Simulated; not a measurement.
# Calculations on C₂H₃BS

### Relaxation

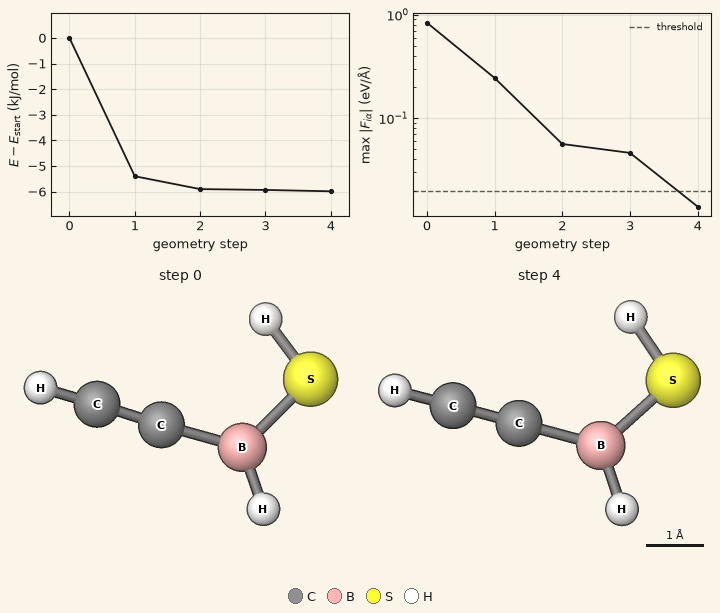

First and last geometry of a relaxation of C2H3BS, with the history of the run. Style: ball-and-stick. Shown at a tilt.

The run was meant to prepare an end point of a later path (hydrogen shift) calculation, from a guessed geometry; whether the relaxed structure still is that end point isn't judged here.

These are results of RKS B3LYP/def2-SVP, not measurements.

Input file:
```yaml
crystal:
  periodic: [false, false, false]
  atoms:
    - { symbol: C, position_ang: [-1.55739, -0.03982, -0.91488] }
    - { symbol: C, position_ang: [-0.6997, 0.07393, -0.0753] }
    - { symbol: B, position_ang: [0.40779, 0.1977, 0.93131] }
    - { symbol: S, position_ang: [2.08019, -0.1531, 0.46304] }
    - { symbol: H, position_ang: [-2.32294, -0.13035, -1.63026] }
    - { symbol: H, position_ang: [0.22179, 0.52196, 2.03861] }
    - { symbol: H, position_ang: [1.87026, -0.47034, -0.81253] }
basis:
  gaussian: { orbitals: def2-SVP }
hamiltonian:
  xc: b3lyp
relax:
  f_tol: 0.02
  max_steps: 50
output:
  orbitals: {}
```

Run as
```bash
dft run input.yaml --threads 1 --pin off --max-ram 2048MiB --backend cpu --events-out ev --progress --plain --runs-dir out
```

Question: What do the curves and the structures tell?

Answer: It converged. The energy falls by 5.98 kJ/mol in 4 geometry steps. The largest force component goes from 0.84 to 0.014 eV/Å. H7 moves most after the best rigid fit: 0.12 Å. Largest moves by element: H 0.12 Å, S 0.07 Å, C 0.06 Å, B 0.03 Å. Among the contacts that change: B3–H6 1.169 → 1.203 Å, S4–H7 1.331 → 1.355 Å, C1–H5 1.052 → 1.075 Å, B3–S4 1.772 → 1.789 Å. Bond angles that change, for instance: C2–B3–S4 120.2° → 123.5°, S4–B3–H6 117.1° → 114.7°, C1–C2–B3 177.8° → 179.9°.

### Relaxation

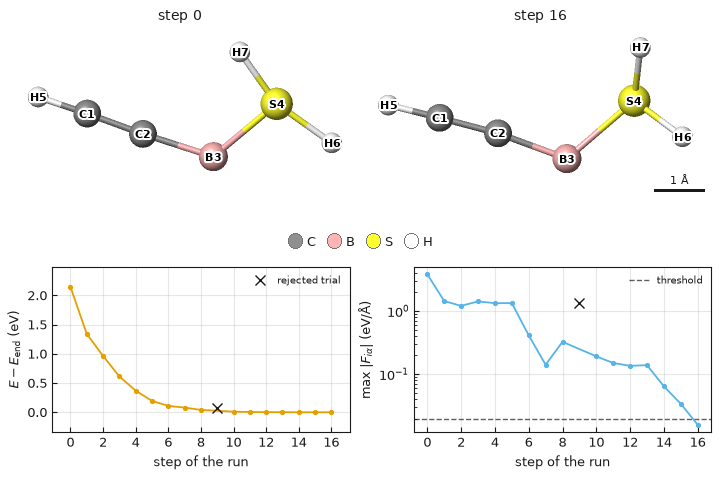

First and last geometry of a relaxation of C₂H₃BS, with the history of the run. The picture is a ball-and-stick view, seen at a tilt.

The run was meant to prepare an end point of a later path (hydrogen shift) calculation, from a guessed geometry; whether the relaxed structure still is that end point isn't judged here.

Level of theory: RKS B3LYP/def2-SVP.

Input
```yaml
crystal:
  periodic: [false, false, false]
  atoms:
    - { symbol: C, position_ang: [-1.55739, -0.03982, -0.91488] }
    - { symbol: C, position_ang: [-0.6997, 0.07393, -0.0753] }
    - { symbol: B, position_ang: [0.40779, 0.1977, 0.93131] }
    - { symbol: S, position_ang: [2.08019, -0.1531, 0.46304] }
    - { symbol: H, position_ang: [-2.32294, -0.13035, -1.63026] }
    - { symbol: H, position_ang: [2.75064, 0.07752, 1.64698] }
    - { symbol: H, position_ang: [1.87026, -0.47034, -0.81253] }
basis:
  gaussian: { orbitals: def2-SVP }
hamiltonian:
  xc: b3lyp
relax:
  f_tol: 0.02
  max_steps: 50
```

Command:
```bash
dft run input.yaml --threads 1 --pin off --max-ram 2048MiB --backend cpu --events-out ev --progress --plain --runs-dir out
```

Question: Read the history and describe the run.

Answer: It converged. The energy falls by 2.147 eV in 15 accepted moves (16 points after the start). The largest force component goes from 3.8 to 0.016 eV/Å. The line search rejected the trial step at point 9 of the run, counted from 0. The largest move after the best rigid fit is that of H7, 0.86 Å. By element the largest moves are H 0.86 Å, S 0.39 Å, B 0.20 Å, C 0.18 Å. Some distances before and after: S4–H7 1.331 → 1.441 Å, B3–S4 1.772 → 1.835 Å, S4–H6 1.380 → 1.348 Å, C1–H5 1.052 → 1.075 Å. Bond angles that change, for instance: H6–S4–H7 159.8° → 93.8°, B3–S4–H7 98.7° → 131.8°, B3–S4–H6 101.5° → 105.8°.

### Path

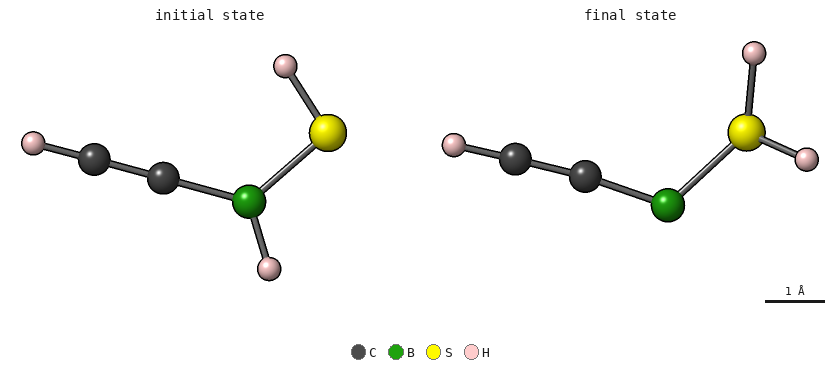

The two relaxed end points of a path for C$_{2}$H$_{3}$BS. Style: ball-and-stick. Shown face on.

Level of theory: RKS B3LYP/def2-SVP.

Settings: 9 movable images; climbing image; force threshold 0.05 eV/Å; iteration limit 60.

Start:
```xyz
7

C    -1.6167   -0.0321   -0.9179
C    -0.7092    0.0656   -0.1087
B     0.4160    0.1878    0.8993
S     2.1302   -0.1470    0.5107
H    -2.4212   -0.1161   -1.6257
H     0.2141    0.5227    2.0370
H     1.9868   -0.4808   -0.7947
```

End:
```xyz
7

C    -1.9318   -0.0912   -1.1659
C    -1.1495   -0.0374   -0.2213
B    -0.3059    0.0752    1.0051
S     1.4841   -0.2947    0.8480
H    -2.6308   -0.1371   -1.9807
H     2.1053    0.5212    1.7235
H     2.4286   -0.0361   -0.2087
```

Q: Predict the minimum-energy path and its barrier.

A: The highest point, image 6, lies 107.2 kcal/mol above the start and 13.1 kcal/mol above the end; the end is at +94.2 kcal/mol relative to the start. A hydrogen atom shifts from one atom to another. Breaking: B3–H6 (1.20 → 1.81 at the top → 2.56 Å). Forming: S4–H6 (2.54 → 1.42 at the top → 1.35 Å). The band converged in 13 iterations, with a climbing image at the top. At the top, the vibrational analysis gives one imaginary mode (1287i cm⁻¹), as a transition state must have.

Energies of the converged images:

| image | path (Å) | E (kcal/mol) |
| --- | --- | --- |
| 0 | 0.00 | 0.0 |
| 1 | 0.31 | 2.1 |
| 2 | 0.61 | 10.7 |
| 3 | 0.92 | 28.9 |
| 4 | 1.23 | 59.0 |
| 5 | 1.53 | 93.5 |
| 6 | 1.84 | 107.2 |
| 7 | 2.19 | 100.7 |
| 8 | 2.53 | 96.3 |
| 9 | 2.88 | 94.7 |
| 10 | 3.23 | 94.2 |

The geometry at the top of the path:

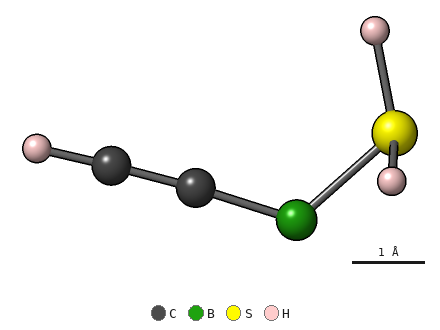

Wall time of the runs: B3LYP/def2-SVP relaxation (2 runs, 7 atoms), 14 to 44 s each; B3LYP/def2-SVP vibrational analysis, 66 s; B3LYP/def2-SVP path search (7 atoms), 4.7 min. They ran on one thread of Arm Neoverse V1. Each time covers all that its run computed. The hosts were shared with other jobs. The program was a development build.
